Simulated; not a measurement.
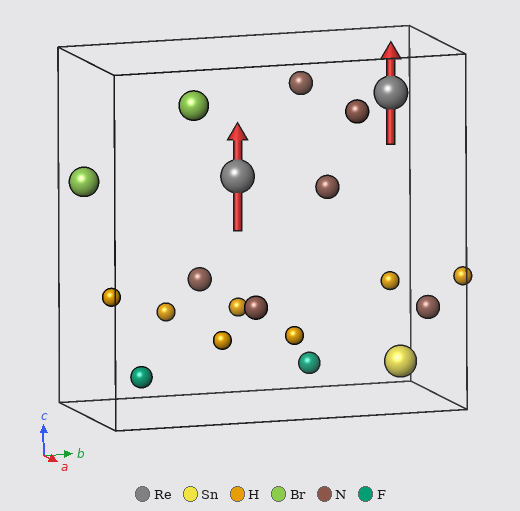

This spheres-only model is shown slightly off an axis. Thin lines show the simulation cell, with boundary atoms drawn in all their periodic places. Arrows are the site magnetic moments above 0.25 μB (those induced on non-metal atoms are left out); longer means larger, and red and blue are up and down (without spin-orbit coupling the axis itself is arbitrary).

This is one of several states within 2 meV/atom of each other for Re₂SnH₄Br₂N₄F₂. The numbers come from an electronic-structure code, DFT, PAW plane waves, PBE, using 420 eV cutoff, a 5×3×3 k-point grid, tetrahedron occupations, collinear spins.

### Classify the order and state the moments.

Ferromagnetic (within this cell). Site moments: 2 Re +0.5 to +0.6 μB. The net spin moment of the whole cell is 2.0 μB, including what lies between the atoms and on sites without an arrow.

Note that this is a stack of two materials, with the atoms shaken, and that it hasn't been relaxed. The program was used for an electronic-structure calculation on it.

Timing: the run behind this (15 atoms in its input) needed 2.1 min on 2 threads (processor not recorded). The program was a development build.
